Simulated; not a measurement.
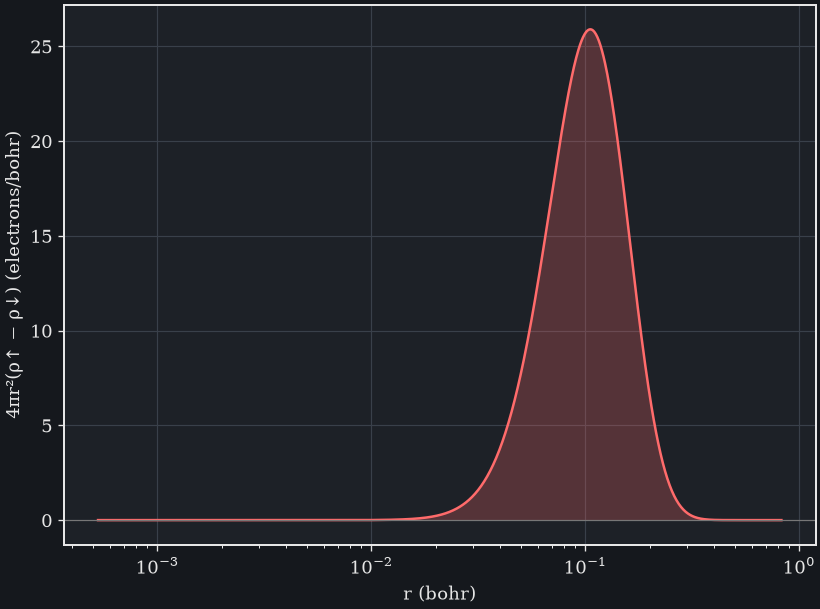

The Am⁷⁰⁺ ion in the configuration [Ar] 3d7 (high spin). Level of theory: scalar-relativistic Kohn-Sham, r2SCAN, spin-polarised, spherical densities, finite nucleus. Computed with the in-house radial solver.

```
Z 95
configuration [Ar] 3d7 4s0 4p0
relativity scalar-relativistic
functional r2scan,r2scan
spin polarised
nucleus finite rms 5.9048 fm
c 137.035999084
```

The plot shows the radial spin density.

### Describe it and give its main numbers.

The curve integrates to 3 unpaired electrons, held by 3d (+3). Its largest value, 25.9 electrons/bohr, lies near r = 0.11 bohr. Regions of the opposite sign are negligible.

The run behind this needed 0.1 s of wall time on one thread (processor not recorded).
